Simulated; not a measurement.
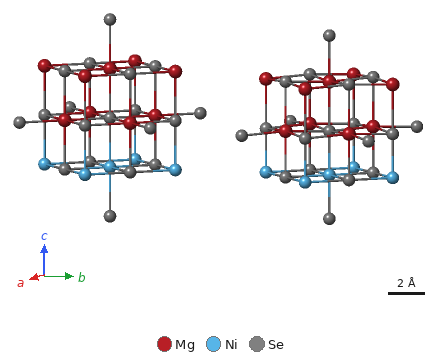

Two geometries of crystalline Mg2NiSe3 (a generated structure, set up in I4/mmm) (coarse preliminary run), drawn at one scale. One is the start of a relaxation, the other its converged end. A ball-and-stick model of the atoms within 5.8 Å of the atom that moves most (axes of the conventional cell (2 times the calculation's cell)), seen slightly off an axis. Lengths and directions refer to the drawn axes.

All numbers below come from an electronic-structure code, DFT PBE, scalar-relativistic, plane waves, PAW. Settings: plane-wave cutoff 420 eV; k-point mesh 6 × 6 × 6; occupations gaussian; smearing width 0.1 eV; collinear spin; cell and atoms relaxed; force threshold 0.04 eV/Å; at most 70 steps.

> Which of the two is the end point?

The right one is the relaxed one. The largest moves relative to the cell, 0.15 Å, are those of Se atoms. Largest moves by element: Se 0.15 Å, Mg 0.02 Å. Ni stays in place. The volume changes by −11.3 %, with a = b 3.931 → 3.808 Å (−3.1 %), c 16.676 → 15.761 Å (−5.5 %). Near-neighbour distances that change, for instance: Ni–Se 2.779 → 2.475 Å, Mg–Se 2.779 → 2.608 Å, Ni–Se 2.779 → 2.693 Å, Mg–Se 2.779 → 2.696 Å. Among the angles between lasting bonds that change: Se–Mg–Se 180.0° → 174.3°, Mg–Se–Mg 180.0° → 174.3°, Se–Mg–Se 90.0° → 87.2°. The space group stays I4/mmm (No. 139). After 4 accepted moves (5 points after the start) the energy has fallen by 0.417 eV per cell of the calculation. Largest force component: 0.53 eV/Å at the start, 0.012 eV/Å at the end. Pressure: −5.59 GPa at the start and 0.01 GPa at the end. At 1 point the geometry stayed and the basis and grid were re-selected for the new cell (energy shift of 1.7 meV per cell of the calculation at most each time). The program noted that the starting moments weren't kept.

The PBE cell relaxation behind this (6 atoms in its input) took 4.5 min on one thread of Arm Neoverse V2, with a peak memory of 0.61 GiB. The command was `dft run input.yaml --threads 1 --pin off --max-ram 2560MiB --backend cpu --events-out ev --progress --plain --runs-dir out`. The host was shared, so the time is rough. The program was a development build.
